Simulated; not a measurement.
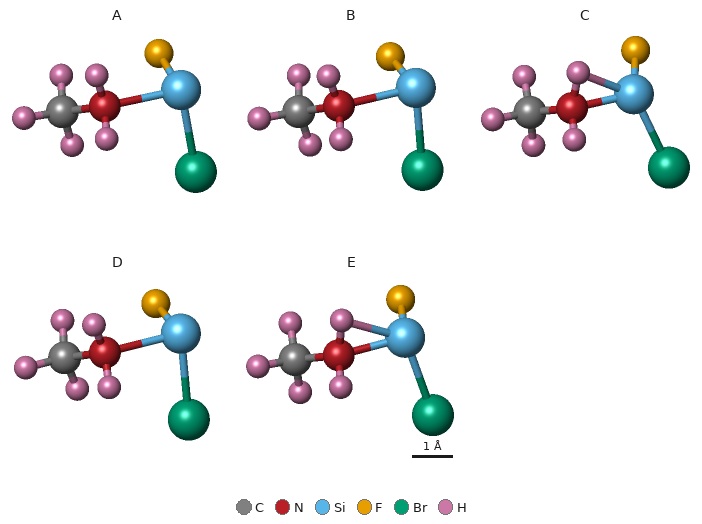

5 geometries from one relaxation of CH5BrFNSi, in shuffled order. Style: ball-and-stick. Shown face on.

The run was meant to prepare an end point of a later path (hydrogen shift) calculation, from a guessed geometry; whether the relaxed structure still is that end point isn't judged here.

Computed with RKS PBE0-D4/def2-SVP. Settings: no spin polarisation; force threshold 0.02 eV/Å; at most 50 steps.

> Order the frames from highest to lowest energy.

C, E, A, B, D. They are steps 0, 1, 3, 4, 10, at +2.909 eV, +1.192 eV, +0.098 eV, +0.034 eV relative to the last. Over 10 geometry steps the energy falls by 2.909 eV. Largest force component: 8.4 eV/Å at the start, 0.01 eV/Å at the end. The largest move after the best rigid fit is that of an H atom, 0.53 Å. Largest moves by element: H 0.53 Å, Si 0.43 Å, F 0.43 Å, Br 0.34 Å, N 0.14 Å, C 0.10 Å. Among the contacts that change: H–Si 1.798 → 2.577 Å, N–Si 1.672 → 2.080 Å, Br–Si 2.221 → 2.349 Å, F–Si 1.568 → 1.658 Å. Bond angles that change, for instance: Si–N–H 79.3° → 107.3°, N–Si–F 112.1° → 89.7°, N–Si–Br 107.7° → 88.6°.

Cost: the PBE0-D4/def2-SVP relaxation behind this (10 atoms in its input) needed 16 s of wall time on 2 threads of AMD EPYC 9R45 (Zen 5), with a peak memory of 0.32 GiB. Launch command: `dft run input.yaml --threads 2 --pin off --max-ram 3072MiB --backend cpu --events-out ev --progress --plain --runs-dir out`. The host was shared, and the program was a development build.
